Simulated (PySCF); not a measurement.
# Single-point calculation of SiH3

- system: SiH3, multiplicity 2
- method: wB97X/cc-pVTZ, UKS (PySCF 2.14.0)

The geometry comes from this level: GFN2-xTB.

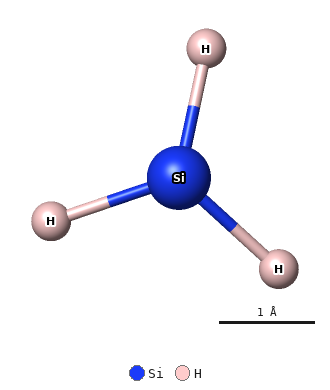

*The input geometry (ball-and-stick view, seen on its broad side).*

Bond lengths as drawn: H–Si 1.45 Å.

The input (job.py)
```python
from pyscf import gto, dft

molecule = gto.Mole()
molecule.atom = '''
Si   0.206560  -0.018900  -0.115090
H    0.587110   0.661780   1.105640
H   -0.194960  -1.401590   0.043390
H   -0.598710   0.758710  -1.033940
'''
molecule.verbose = 3
molecule.max_memory = 1860
molecule.basis = 'cc-pvtz'
molecule.spin = 1
molecule.build()

mf = dft.UKS(molecule, xc='wb97x')
mf.conv_tol = 1e-10
mf.grids.level = 5
mf.kernel()
if not mf.converged:
    mf = mf.newton().run(mf.mo_coeff, mf.mo_occ)

e_tot = mf.e_tot
print('E = %.10f Eh' % e_tot)
```

Machine: 1 thread of Arm Neoverse V1, 24 GiB of memory available, shared host.

Launched with:
```bash
OMP_NUM_THREADS=1 python job.py
```

What the program printed
```
WARN: HOMO -0.141226107938908 >= LUMO -0.141226107938906

converged SCF energy = -291.226426180362  <S^2> = 0.75258415  2S+1 = 2.0025825
E = -291.2264261804 Eh
```

Results in brief

```json
{"quantity": "outcome", "value": "converged"}
{"quantity": "total energy", "value": "−291.226426 hartree"}
{"quantity": "basis functions", "value": "76"}
{"quantity": "⟨S²⟩", "value": "0.753"}
{"quantity": "dipole moment", "value": "0.21 D"}
{"quantity": "wall time", "value": "13 s"}
{"quantity": "peak memory", "value": "0.36 GiB"}
```
